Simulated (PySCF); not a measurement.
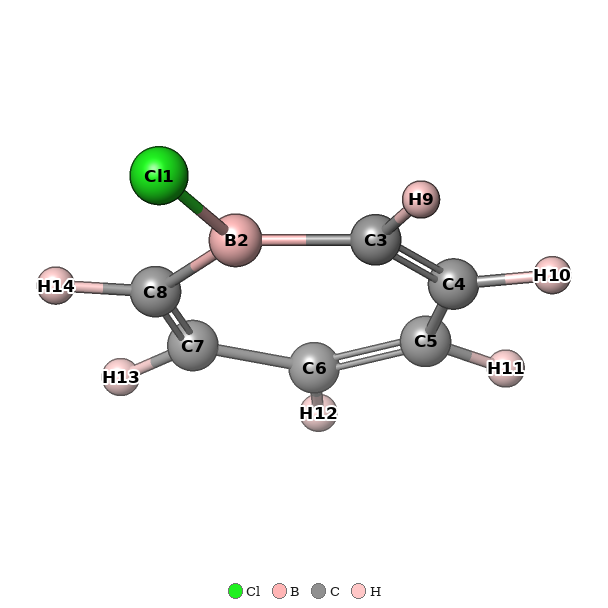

Distant atoms are faded towards the background colour. The geometry was computed by an optimisation with PBE0-D3(BJ)/def2-SVP. No frequency run is at hand to confirm it as a minimum.

Q: How is the 7-membered ring B2–C3–C4–C5–C6–C7–C8 puckered?

A: It is planar. The Cremer–Pople amplitude Q is 0.00 Å.

Q: Give the torsion angles round the ring, beginning with the bond from its second to its third atom.

A: 0°, 0°, 0°, 0°, 0°, 0°, 0°.

Cost: the PBE0-D3(BJ)/def2-SVP geometry optimisation behind this (14 atoms in its input) took 92 s (wall time) on one thread (processor not recorded).
